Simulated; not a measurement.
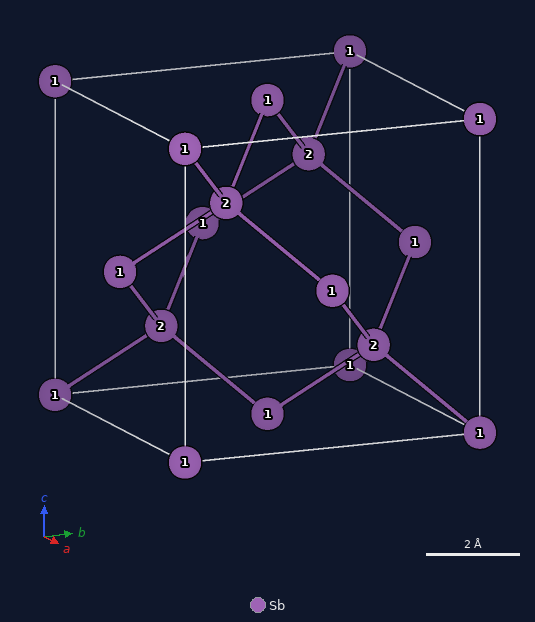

Fig. 1: The input geometry (ball-and-stick view of the cell 4 times as large as that of the calculation, set on its symmetry axes, seen slightly off an axis; atoms are numbered from 1 in the order of the input).

## Run report: Sb, band-structure calculation

Sb (Fd-3m, 2 atoms in the cell), computed with DFT, LDA, all-electron LAPW, scalar-relativistic, no spin polarisation.

It belongs to a series of runs on one base structure; here: functional lda. Figures and captions count atoms from 1; the log counts them from 0 in places.

### Input
```yaml
crystal:
  lattice:
    - [0.0, 3.4934453119, 3.4934453119]
    - [3.4934453119, 0.0, 3.4934453119]
    - [3.4934453119, 3.4934453119, 0.0]
  atoms:
    - { symbol: Sb, position: [0.0, 0.0, 0.0] }
    - { symbol: Sb, position: [0.25, 0.25, 0.25] }
kpoints:
  mp_grid: { grid: [10, 10, 10] }
  band_path:
    path:
      - [0.0, 0.0, 0.0]
      - [0.5, 0.0, 0.5]
      - [0.625, 0.25, 0.625]
      - [0.375, 0.375, 0.75]
      - [0.0, 0.0, 0.0]
      - [0.5, 0.5, 0.5]
      - [0.5, 0.25, 0.75]
      - [0.5, 0.0, 0.5]
    npoints: 5
scf:
  occupations: { method: fermi_dirac, width: 0.05 }
hamiltonian:
  xc: lda
  pseudopotentials: { kind: all_electron, lapw: { basis_error: 0.001 } }
output:
  forces: true
  stress: true
  eigenvalues: true
```

Launched with:
```bash
dft run input.yaml --threads 1 --pin off --max-ram 2048MiB --backend cpu --events-out ev --progress --plain --runs-dir out
```

### Log
```
LAPW: plane waves up to 7.381 Å⁻¹, error target 1.0e-3 eV per atom; small_component_spin mean_spin; Sb in spheres of 1.513 Å, 23 of its electrons in bands, Dirac shells [] (how accurate: hamiltonian.pseudopotentials.lapw.basis_error, Limitations)
Engine: dft, x86_64-unknown-linux-gnu
Pseudopotentials: kind: all_electron
Pseudopotential: Sb, LAPW, valence charge 23, lapw/all_electron/scalar/gaussian/Sb, Koelling and Harmon's equation, gaussian nucleus
Functional definition: SPW92
  exchange = slater_x
  correlation = pw_c
Crystal: 2 atoms, lattice volume = 85.269 Å³
Basis set: ecut = 207.57807831743617 eV, 561 PW (Γ), exchange–correlation at level 2
Bands: 28, of which v1, the nominal top of the filled ones, is band 23 counted from 1 (22 counted from 0)
Symmetry: 48 space group operations
Space group: Fd-3m (ITA 227), of the structure as read, at distance tolerance 4.4e-5 Å
k-points: 47 of 1000
Non-local potential: Sb, projectors of the file, none
Initial density: superposition of atomic densities (chi_scale 0.1, normalization cell)
Initial wavefunctions: plane waves of lowest kinetic energy (no species holds an atomic orbital)
Functional: x = slater, c = lda
iter 1 solved again at ethr=2.60e-4 eV; its pass at ethr=1.00e-1 eV (dr2=1.20e-1 eV) is discarded
SCF iter   1: F=—  HF=-352438.547882 eV  |F-HF|=—  |Δ(HF+E_count)|=         —  Δρ=1.10e-2  dr2=1.21e-1  ethr=2.60e-4  ⟨swp⟩=3.0  Hψ=8683  notcnv=0
preconditioner: auto → LDOS  [metal: Δε(μ)=0.029 eV  Ē_g=8.543 eV  σ=0.050 eV  W_gap=0.14  n_scr=14 (ndim 8)  ℏωp=12.7 eV  f_vac=0.224  D(μ)=1.62/eV (n_scr^D=14)  β→1.0]
iter 2 solved again at ethr=4.10e-6 eV; its pass at ethr=2.60e-4 eV (dr2=1.89e-3 eV) is discarded
SCF iter   2: F=—  HF=-352438.510863 eV  |F-HF|=—  |Δ(HF+E_count)|=   3.70e-2  Δρ=1.60e-3  dr2=1.88e-3  ethr=4.10e-6  ⟨swp⟩=2.0  Hψ=6826  notcnv=0
SCF iter   3: F=—  HF=-352438.509738 eV  |F-HF|=—  |Δ(HF+E_count)|=   1.12e-3  Δρ=4.21e-4  dr2=3.46e-4  ethr=4.08e-6  ⟨swp⟩=2.1  Hψ=3919  notcnv=0
SCF iter   4: F=—  HF=-352438.508227 eV  |F-HF|=—  |Δ(HF+E_count)|=   1.51e-3  Δρ=2.13e-4  dr2=1.25e-4  ethr=7.53e-7  ⟨swp⟩=2.0  Hψ=3913  notcnv=0
SCF iter   5: F=—  HF=-352438.508186 eV  |F-HF|=—  |Δ(HF+E_count)|=   4.11e-5  Δρ=7.30e-5  dr2=1.42e-5  ethr=2.72e-7  ⟨swp⟩=2.0  Hψ=3913  notcnv=0
SCF iter   6: F=—  HF=-352438.508180 eV  |F-HF|=—  |Δ(HF+E_count)|=   5.56e-6  Δρ=1.16e-5  dr2=3.40e-7  ethr=3.08e-8  ⟨swp⟩=2.0  Hψ=3913  notcnv=0
SCF iter   7: F=-352438.508180 eV  HF=-352438.508180 eV  |F-HF|=0.00e0  |Δ(HF+E_count)|=   1.04e-7  Δρ=1.32e-6  dr2=2.94e-9  ethr=7.38e-10  ⟨swp⟩=2.0  Hψ=3913  notcnv=0
SCF 1 converged in 7 iterations: F = -352438.508180 eV  dr2 = 2.94e-9
```

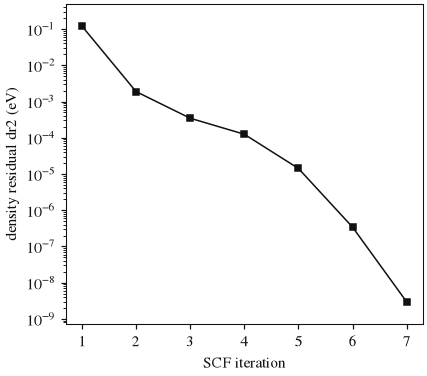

Fig. 2: Convergence of the self-consistent field: density residual dr2 against the SCF iteration. The residual falls at every step.

```
NSCF: frozen V_eff on 36 k-points
SCF converged after 7 iterations
Free energy (F): -352438.508180 eV
Harris-Foulkes:  -352438.508180 eV  (|F-HF|=0.00e0)
Internal energy: -352438.495101 eV  (E = F + TS)
E sigma→0 (E₀):  -352438.501640 eV
Entropy (-TS):   -0.013079 eV (-6.540 meV/atom)
Fermi energy:    7.321097 eV
--- Per-component energies (eV) ---
  E_band       = -2027.657429
  E_kinetic    = 371327.877903
  E_xc         = -8984.100596
  E_electrostatic = -714782.272407  (all electrons and nuclei)
  E_smearing   = -0.013079  (= −TS)
  E_closure    = 0.000000  (closes the sum)
  E_atoms      = -352429.757022  (free atoms, spherical and without spin; not in F)
  Σ components = -352438.508180   (vs F -352438.508180, Δ=0.00e0)
  Basis errors (estimates in eV, not in F): energy 4.2e-4 per atom: plane waves 3.9e-4 (2.3e-4 summed), levels above the bands 2.2e-53, relativity 1.8e-9, radial functions 3.2e-5, core shells 1.3e-9; eigenvalues (radial functions only) 4.3e-7; not estimated: angular momenta, meshes, grids; target (lapw.basis_error) 1.0e-3; muffin-tin radii Sb 1.513 Å
--- Forces (eV/Å), atoms counted from 1 ---
  atom   1  Sb    -0.00000000    -0.00000000    -0.00000000
  atom   2  Sb     0.00000000    -0.00000000     0.00000000
  max |Σ_I F_I| component: 3.70e-17 eV/Å
--- Stress (GPa, compression-positive) ---
       -2.375199       0.000000       0.000000
        0.000000      -2.375199       0.000000
        0.000000       0.000000      -2.375199
  P = ⅓ Tr σ = -2.3752 GPa (-23.752 kbar)
--- Band table (eV; the first three rows and the last of 47) ---
  k-point 0: bands = ["-136.4058", "-136.4054", "-89.5305", "-89.5305", "-89.5305", "-89.5279", "-89.5279", "-89.5279", "-21.6255", "-21.6255", "-21.6255", "-21.6003", "-21.6003", "-21.5187", "-21.5187", "-21.5091", "-21.5091", "-21.5091", "-4.0729", "1.8700", "5.6851", "5.6851", "5.6851", "7.9412", "7.9412", "7.9412", "11.2081", "13.9336"]
  k-point 1: bands = ["-136.4058", "-136.4054", "-89.5305", "-89.5305", "-89.5304", "-89.5279", "-89.5279", "-89.5279", "-21.6272", "-21.6272", "-21.6245", "-21.5980", "-21.5980", "-21.5220", "-21.5220", "-21.5102", "-21.5063", "-21.5063", "-4.0051", "1.6003", "5.5786", "5.5786", "5.6809", "8.0953", "8.0953", "8.1073", "11.5568", "13.5627"]
  k-point 2: bands = ["-136.4058", "-136.4054", "-89.5305", "-89.5305", "-89.5303", "-89.5280", "-89.5278", "-89.5278", "-21.6305", "-21.6305", "-21.6218", "-21.5930", "-21.5930", "-21.5275", "-21.5275", "-21.5130", "-21.5022", "-21.5022", "-3.8084", "0.9571", "5.3496", "5.3496", "5.5652", "8.4330", "8.4330", "8.7013", "12.2885", "13.2448"]
  k-point 46: bands = ["-136.4056", "-136.4056", "-89.5307", "-89.5307", "-89.5292", "-89.5292", "-89.5276", "-89.5276", "-21.6446", "-21.6446", "-21.5795", "-21.5795", "-21.5601", "-21.5601", "-21.5480", "-21.5480", "-21.4873", "-21.4873", "-1.9286", "-1.9286", "3.8156", "3.8156", "7.9692", "7.9692", "10.1622", "10.1622", "13.3795", "13.3795"]
```

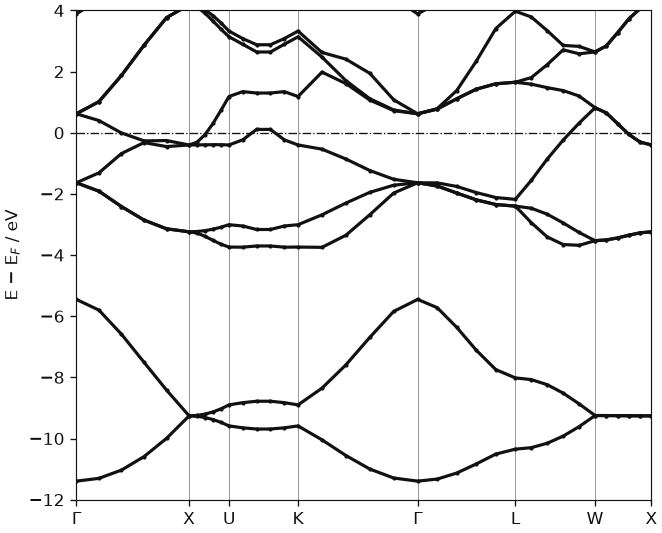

Fig. 3: Band structure along Γ–X–U–K–Γ–L–W–X, with energies from the Fermi level. Bands cross the Fermi level: a metal at this level of theory.

### Key numbers

```tsv
quantity	value
outcome	converged
space group (tolerance 0.01 Å)	Fd-3m (227)
electrons in bands (core shells apart)	46
free energy	−352438.5082 eV
Fermi energy	7.321 eV
pressure	−2.38 GPa
electronic character	metal
largest force (length of the vector)	under 0.001 eV/Å
hardware	1 thread of Intel Xeon (Granite Rapids), 64 GiB of memory available, shared host
wall time	8.3 s
peak memory	0.37 GiB
```
